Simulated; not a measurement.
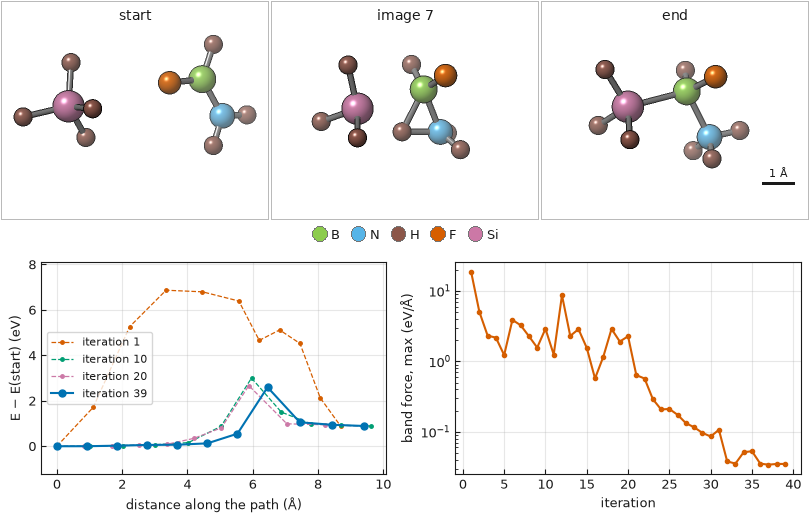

NEB run on BSiNH7F, made up at the start of BNH$_{3}$F and SiH4. Images are numbered from 0 (start) to 10 (end). The plot follows the band through its iterations. Style: ball-and-stick. Shown at a tilt.

Level of theory: RKS B3LYP/6-31G*. Run with 9 movable images; climbing image; force threshold 0.03 eV/Å; iteration limit 39; starting path through a guess of the saddle point.

**How did the profile develop, and is the result final?**

The result isn't final. The band hadn't converged when the run stopped after 39 iterations. The largest component of the band force went from 19 to 0.035 eV/Å. The barrier read from it is provisional, though the highest image hardly moved in the last two iterations. The first iteration put the highest image at 6.87 eV. The highest point, image 7, lies 2.60 eV above the start and 1.71 eV above the end; the end is at +0.89 eV relative to the start.

Limits of the set-up: the start holds two separate molecules, 3.1 Å apart at their closest, whose relative position is a soft coordinate and is computed without a dispersion correction.

Cost: 29 min on 1 thread of Arm Neoverse N1 (shared host), peak memory 0.18 GiB.
